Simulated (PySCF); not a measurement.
**C2H3N···CO: density, localisation and related maps**

Input file:

```
{"job": {"kind": "inter", "xc": "wB97M-D3(BJ)", "basis": "def2-TZVPD", "pairs": false}, "charge": 0, "multiplicity": 1, "parts": [{"atoms": "0-5", "charge": 0, "multiplicity": 1}, {"atoms": "6-7", "charge": 0, "multiplicity": 1}]}
C     -0.445412     0.126178     0.209541
C      0.996850     0.053029     0.052271
N      2.144497    -0.004143    -0.073835
H     -0.943526    -0.531151    -0.516006
H     -0.731381    -0.185522     1.223125
H     -0.790816     1.156297     0.046793
C     -2.545695    -1.890763    -2.294832
O     -3.147121    -2.456361    -3.062871
```

Command:

```sh
OMP_NUM_THREADS=1 python cluster_run.py task.json out
```

Geometry: PBE0-D3(BJ)/def2-SVPD.

The calculation used wB97M-D3(BJ)/def2-TZVPD, SCF density, gas phase (PySCF).

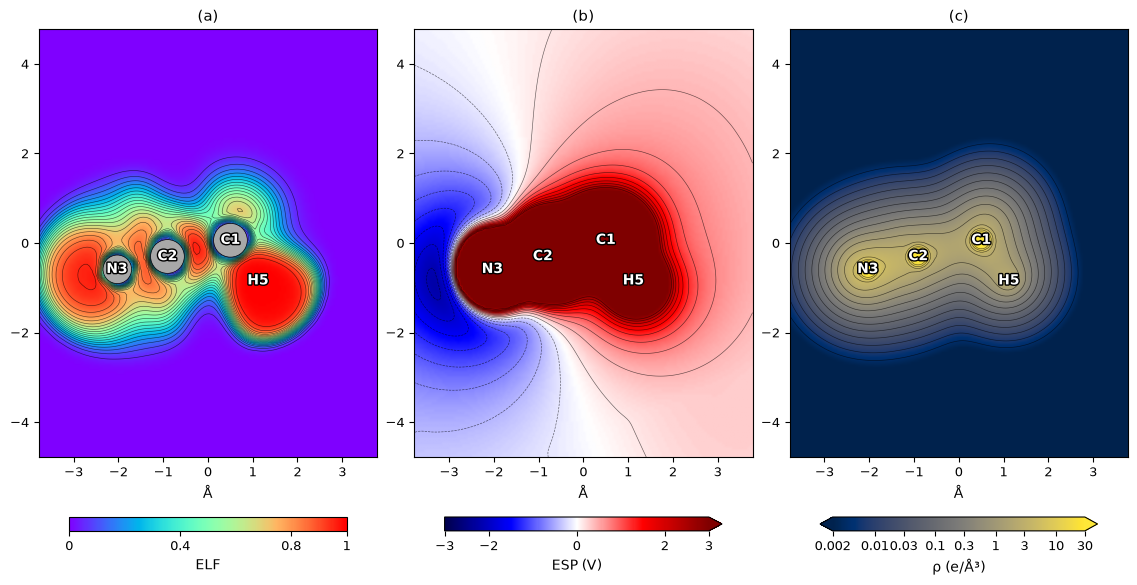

Figure 1. (a) ELF; (b) electrostatic potential; (c) electron density on the plane of atoms C2, C1 and H5. Grey discs cover the atomic cores in the ELF map.

What do the fields say about this system?

- The plane passes through C, N and H nuclei.
- C–N (1.16 Å): the density is about 3.7 e/Å³ at the midpoint; the ELF peaks at about 0.85 between the atoms (a multiple bond).
- C–C (1.45 Å): ρ is about 1.8 e/Å³ halfway; the ELF peaks at about 0.95 between the atoms, as expected for a covalent bond.
- C–H (1.10 Å): ρ at the midpoint is about 2 e/Å³; the ELF climbs to about 1 towards the hydrogen, as it does in any bond to H; an ordinary covalent bond to hydrogen.
- The ELF also peaks beside N3, away from the bonds: lone-pair regions.
- Outside the dense part of the complex the potential is most negative (−2.2 V) near N3.

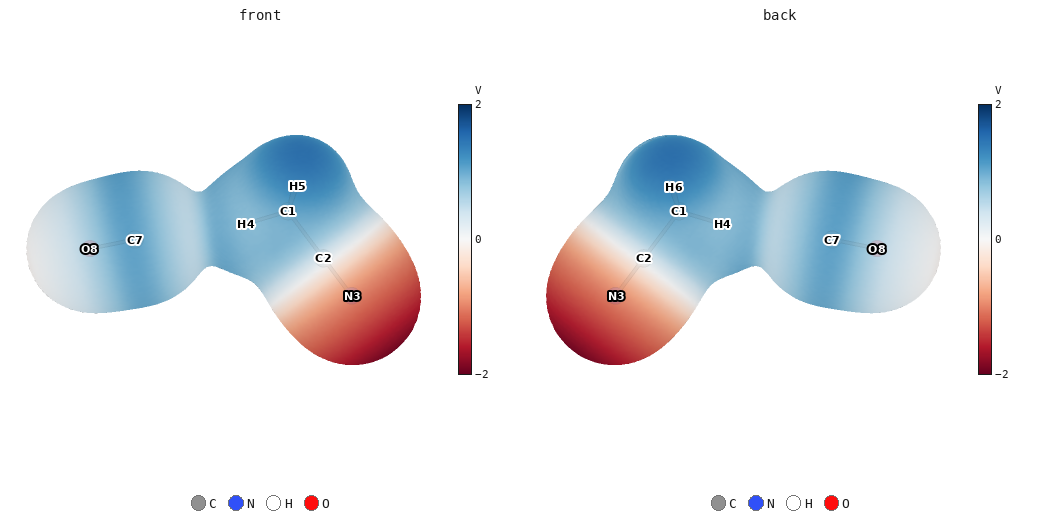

Figure 2. The electrostatic potential painted on the density surface at 0.002 e/bohr³, seen from the front and from behind; red is negative and blue positive.

Where is the surface potential most negative and most positive?

The most negative region (about −1.9 V) lies over N3, the most positive (about +1.5 V) over H5 and H6. N3 is a likely acceptor of a hydrogen bond.

What dipole moment does the calculation give?

Its dipole moment is 4.20 D.

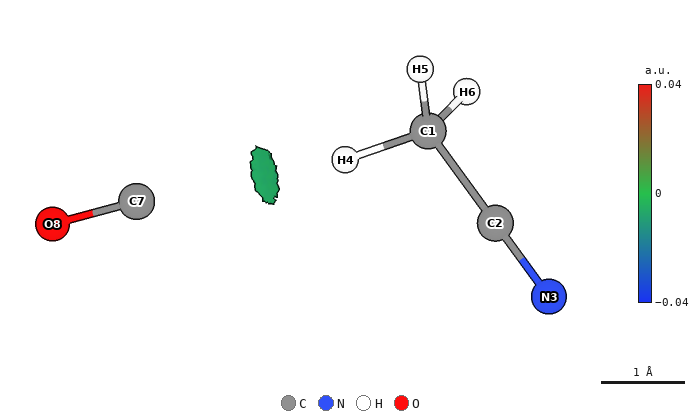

Figure 3. Non-covalent interaction (NCI) plot: the surface where the reduced density gradient is 0.6, for densities under 0.05 a.u., coloured by sign(λ₂)ρ; seen at a tilt.

Identify the weak interactions.

Between H4 on one side and C7 on the other: a weak contact (green).

Timing: the PySCF run behind this (8 atoms in its input) took 50 s of wall time on one thread of Arm Neoverse V1, with a peak memory of 0.65 GiB. The host was shared with other jobs, which can slow a run.
